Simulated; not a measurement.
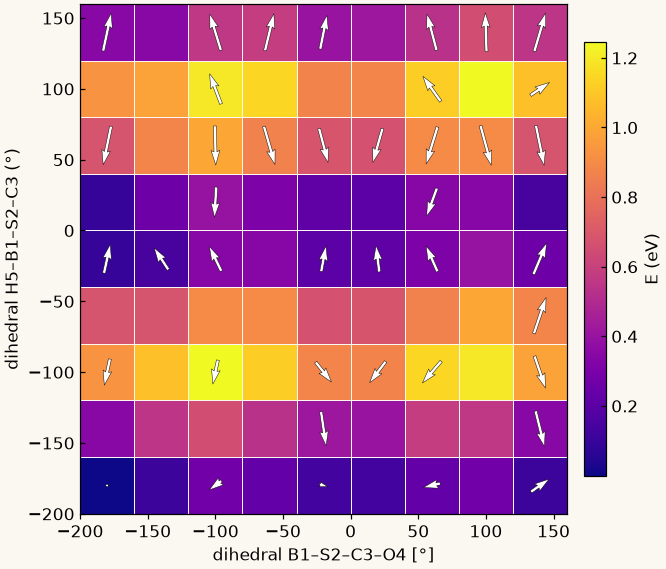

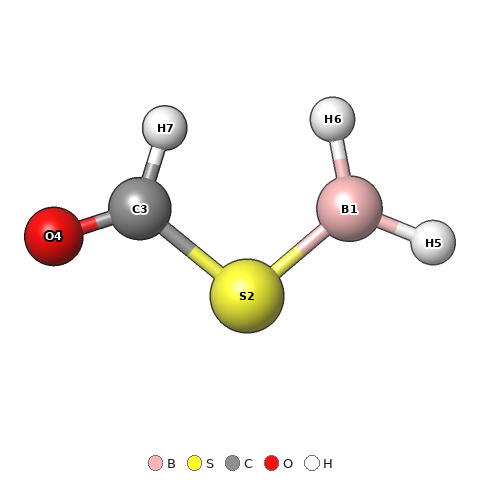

Energy landscape of CH₃BOS, SMILES BSC=O. The first coordinate is: dihedral B1–S2–C3–O4; the second: dihedral H5–B1–S2–C3. Nothing is relaxed (all other coordinates rigid). Grid: 9 × 9 points; 41 points were computed and 40 follow by symmetry. Points are written as (first, second). Energies: eV, counted from the relaxed molecule at the same level. Energies and slopes of some neighbouring points disagree (a jump in structure or state, or too coarse a mesh). Computed with RKS r2SCAN-D4/def2-TZVP.

Drawn: one coloured cell a grid point, arrows along the force (downhill), their lengths compressed. The second picture is the structure at the lowest point.

### Where are the lowest and the highest points?

The lowest grid point is at (−180°, −180°), 0.00 eV from the relaxed molecule at the same level. Some other grid points that lie below all their computed neighbours, which need not make them true minima: (−180°, −20°) (0.10 eV higher); (−20°, −180°) (0.13 eV higher); (−20°, −20°) (0.20 eV higher). The highest grid point, (−100°, −100°), lies 1.25 eV above the lowest.

The values on the grid:

| dihedral H5–B1–S2–C3 ↓, dihedral B1–S2–C3–O4 → | −180 | −140 | −100 | −60 | −20 | 20 | 60 | 100 | 140 |
| --- | --- | --- | --- | --- | --- | --- | --- | --- | --- |
| 140 | 0.35 | 0.35 | 0.56 | 0.58 | 0.40 | 0.41 | 0.53 | 0.65 | 0.55 |
| 100 | 0.93 | 0.98 | 1.19 | 1.14 | 0.87 | 0.88 | 1.12 | 1.25 | 1.08 |
| 60 | 0.68 | 0.88 | 1.00 | 0.86 | 0.69 | 0.67 | 0.90 | 0.90 | 0.68 |
| 20 | 0.10 | 0.26 | 0.40 | 0.31 | 0.21 | 0.20 | 0.34 | 0.34 | 0.14 |
| −20 | 0.10 | 0.14 | 0.34 | 0.34 | 0.20 | 0.21 | 0.31 | 0.40 | 0.26 |
| −60 | 0.68 | 0.68 | 0.90 | 0.90 | 0.67 | 0.69 | 0.86 | 1.00 | 0.88 |
| −100 | 0.93 | 1.08 | 1.25 | 1.12 | 0.88 | 0.87 | 1.14 | 1.19 | 0.98 |
| −140 | 0.35 | 0.55 | 0.65 | 0.53 | 0.41 | 0.40 | 0.58 | 0.56 | 0.35 |
| −180 | 0.00 | 0.11 | 0.27 | 0.23 | 0.13 | 0.13 | 0.23 | 0.27 | 0.11 |

The input of one point:

```yaml
crystal:
  periodic: [false, false, false]
  atoms:
    - { symbol: B, position_ang: [0.356145, -0.503303, -1.232828] }
    - { symbol: S, position_ang: [0.458426, -1.001307, 0.462461] }
    - { symbol: C, position_ang: [-0.316726, 0.429184, 1.278736] }
    - { symbol: O, position_ang: [-0.454974, 0.506969, 2.458257] }
    - { symbol: H, position_ang: [0.791746, -1.24521, -2.052805] }
    - { symbol: H, position_ang: [-0.138976, 0.54707, -1.507897] }
    - { symbol: H, position_ang: [-0.63463, 1.198554, 0.54835] }
basis:
  gaussian: { orbitals: def2-TZVP }
hamiltonian:
  xc: r2scan
  dispersion: d4
output:
  forces: true
```

The whole map (41 points run) took 6.1 min on 1 thread of AMD EPYC 7R43 64-Core Processor (Zen 3) (shared host).
